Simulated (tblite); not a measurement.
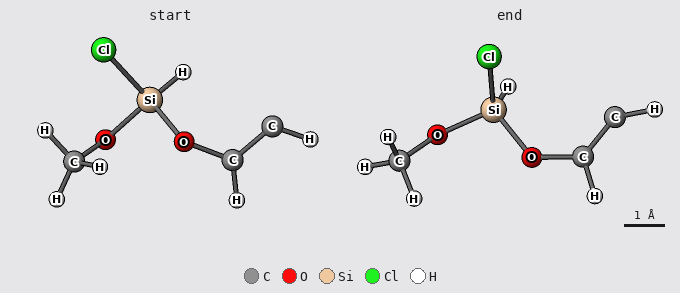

The structure of C3H6ClO2Si (multiplicity 2) before (left) and after (right) a relaxation, at one scale.

The picture is a ball-and-stick view, seen face on.

Computed with GFN2-xTB geometry optimisation, gas phase (tblite). 

Q: Describe what moved and what it gained.

A: Over 122 geometry steps the energy falls by 32.3 kcal/mol. The atom that moves furthest after the best rigid fit is an H atom (1.20 Å). By element the largest moves are H 1.20 Å, Cl 1.18 Å, O 0.90 Å, C 0.38 Å, Si 0.32 Å. Near-neighbour distances that change, for instance: O–Si 1.753 → 1.631 Å, O–Si 1.725 → 1.606 Å, Cl–Si 2.109 → 2.015 Å, C–O 1.393 → 1.355 Å. Bond angles that change, for instance: Si–O–C 104.9° → 132.7°, C–C–H 118.3° → 137.8°, C–O–Si 116.5° → 130.2°. Among other motions, groups turn about O–Si by about 90°, C–O by about 80°, C–O by about 30°. Cost: 0.7 s on 1 thread of Arm Neoverse V2, with other jobs on the host.
